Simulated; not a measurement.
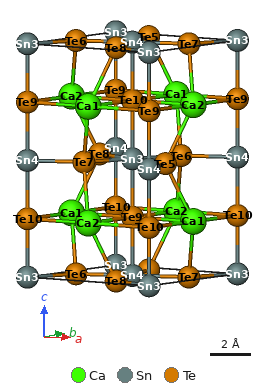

Solid CaSnTe3 (built on the SrTiO3-140 type type), before the relaxation. Style: ball-and-stick. Shown: the conventional cell (2 times the calculation's cell), from a free direction. Lengths and directions refer to the drawn axes.

Method: DFT, r2SCAN+rVV10, plane waves, PAW.

Input file:
```yaml
crystal:
  lattice:
    - [-3.8061290214, 3.8061290214, 5.9357810178]
    - [3.8061290214, -3.8061290214, 5.9357810178]
    - [3.8061290214, 3.8061290214, -5.9357810178]
  atoms:
    - { symbol: Ca, position: [0.75, 0.25, 0.5] }
    - { symbol: Ca, position: [0.25, 0.75, 0.5] }
    - { symbol: Sn, position: [0.0, 0.0, 0.0] }
    - { symbol: Sn, position: [0.5, 0.5, 0.0] }
    - { symbol: Te, position: [0.8673047853, 0.3673047853, 0.2346095707] }
    - { symbol: Te, position: [0.3673047853, 0.1326952147, 0.5] }
    - { symbol: Te, position: [0.6326952147, 0.8673047853, 0.5] }
    - { symbol: Te, position: [0.1326952147, 0.6326952147, 0.7653904293] }
    - { symbol: Te, position: [0.75, 0.75, 0.0] }
    - { symbol: Te, position: [0.25, 0.25, 0.0] }
kpoints:
  mp_grid: { grid: [4, 4, 4] }
hamiltonian:
  xc: r2scan
  dispersion: rvv10
scf:
  occupations: { method: fermi_dirac, width: 0.03 }
relax:
  f_tol: 0.01
  cell: {}
  max_steps: 120
```

Command:
```bash
dft run input.yaml --threads 4 --pin off --max-ram 4608MiB --backend cpu --events-out ev --progress --plain --runs-dir out
```

**Where does the relaxation end?**

The atoms keep their places relative to the cell (all moves are under 0.005 Å). Cell: a = b 7.612 → 7.652 Å (+0.5 %), c 11.872 → 11.956 Å (+0.7 %). Volume +1.8 %. Among the contacts that change: Ca1–Te5 3.294 → 3.316 Å, Sn3–Te10 2.968 → 2.989 Å, Ca1–Te10 3.806 → 3.826 Å, Te5–Te8 2.857 → 2.873 Å. The space group stays I4/mcm (No. 140). Over 3 accepted moves (4 points after the start) the energy falls by 1.5 meV per atom. The largest force component goes from 0.051 to 0.00022 eV/Å. Pressure: 0.75 GPa at the start and 0.01 GPa at the end. The SCF was repeated once at an unchanged geometry on a basis and grid sized afresh for the cell, which shifted the energy by 0.1 meV per atom at most.

History of the run:

| step | E − E(0), meV/atom | largest force component, eV/Å | pressure, GPa | volume, Å³/atom | note |
| --- | --- | --- | --- | --- | --- |
| 0 | 0.00 | 0.0508 | 0.75 | 34.396 |  |
| 1 | -1.13 | 0.0390 | -0.27 | 35.226 |  |
| 2 | -1.40 | 0.0031 | 0.00 | 35.013 |  |
| 3 | -1.41 | 0.0002 | 0.01 | 35.005 |  |
| 4 | -1.46 | 0.0002 | 0.01 | 35.005 | same geometry, new basis |

Final geometry:

```
Ca Sn Te
1.0
    -3.82605    3.82605    5.97816
     3.82605   -3.82605    5.97816
     3.82605    3.82605   -5.97816
Ca Sn Te
2 2 6
Direct
  0.75000 0.25000 0.50000
  0.25000 0.75000 0.50000
  0.00000 0.00000 0.00000
  0.50000 0.50000 0.00000
  0.86728 0.36728 0.23455
  0.36728 0.13272 0.50000
  0.63272 0.86728 0.50000
  0.13272 0.63272 0.76545
  0.75000 0.75000 0.00000
  0.25000 0.25000 0.00000
```

The r2SCAN+rVV10 relaxation behind this (10 atoms in its input) took 97 s on 4 threads of Arm Neoverse V1, with a peak memory of 2.8 GiB. The host was shared with other jobs. The program was a development build.
